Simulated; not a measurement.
# Mg on the B site in BAs: how the atoms around it move

Mg on the B site in BAs, a crystal with space group F4̄3m: charge state −1, in a supercell of 54 atoms. The atoms were relaxed with r²SCAN.

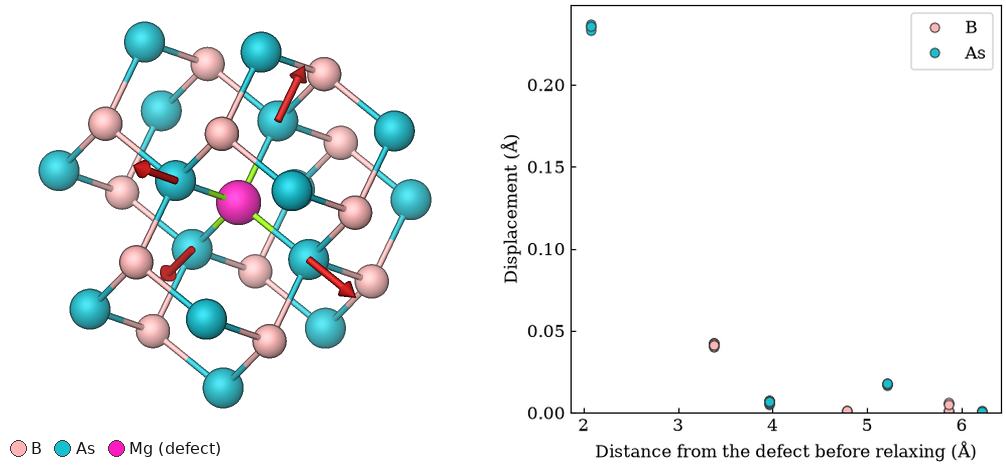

Left: the surroundings of the defect before relaxing, with arrows 6 times as long as the displacements. Right: how far each other atom moves.

The nearest neighbours of the Mg atom are four As. Their distance from it grows from 2.07 to 2.31 Å on average. The largest displacement of another atom is 0.24 Å; beyond 5.1 Å, half the shortest distance between a defect and its periodic image, no atom moves by more than 0.02 Å.

The run (relaxation of atoms, r2SCAN, MgB26As27, 54 atoms, charge -1, k-mesh 2×2×2, cutoff 500 eV) took 4.4 min on 4 threads of Arm Neoverse V2, shared host.
